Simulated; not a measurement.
```xyz
11
charge 0, multiplicity 1
C     1.0874   -0.0109   -0.6218
N     0.2599   -0.0692    0.5930
Al   -1.7500   -0.1350    0.2122
H     0.8734   -0.8889   -1.2303
H     0.8055    0.8737   -1.1920
H     2.1549    0.0254   -0.3947
H     0.4407    0.7378    1.1827
H     0.5015   -0.8859    1.1463
H    -2.3069   -0.1983    1.7158
H    -1.9099    1.2523   -0.5792
H    -1.8064   -1.4836   -0.6563
```

Work out the structure from the coordinates.

The molecule is CH₈AlN. The point group is Cs. Coordination: 1 C tetrahedral; 1 N tetrahedral; 1 Al tetrahedral.

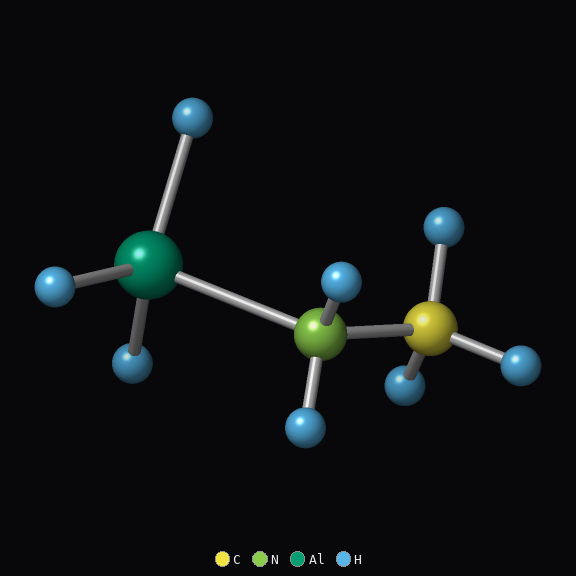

Simulated data, not a measurement (program: the program).

Run time: the CCSD(T)/def2-TZVPP run behind this (11 atoms in its input) took 72 s of wall time on 2 threads of Arm Neoverse V2. The host was shared with other jobs. The program was a development build.
